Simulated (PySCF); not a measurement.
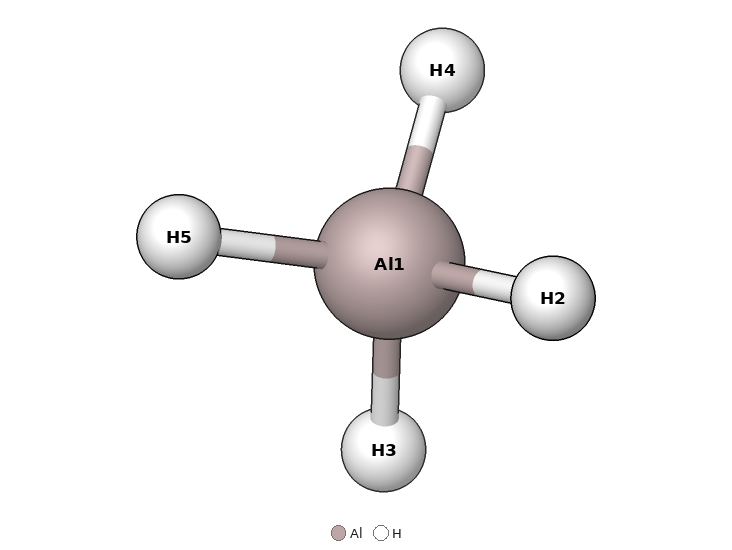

The species has charge −1 and is a spin singlet. Computed geometry: PBE0-D3(BJ)/def2-SVP optimisation. No frequency run is at hand to confirm it as a minimum. Method: B3LYP/pcJ-1 indirect spin-spin coupling, non-relativistic, gas phase (PySCF 2.14.0). Isotopes: 27Al, 1H.

Give the spin–spin coupling constants of these pairs, with the number of bonds between them: Al1/H3, Al1/H2, Al1/H5, Al1/H4, H2/H5, H2/H4, H2/H3, H3/H5, H3/H4, H4/H5.

```
   pair  bonds apart  J (Hz)
Al1, H3            1   188.7
Al1, H2            1   188.9
Al1, H5            1   188.8
Al1, H4            1   188.8
 H2, H5            2     3.9
 H2, H4            2     3.9
 H2, H3            2     3.9
 H3, H5            2     3.9
 H3, H4            2     3.9
 H4, H5            2     3.9
```

Cost: the B3LYP/pcJ-1 indirect spin-spin coupling run behind this (5 atoms in its input) needed 1.4 s (wall time) on one thread (processor not recorded).
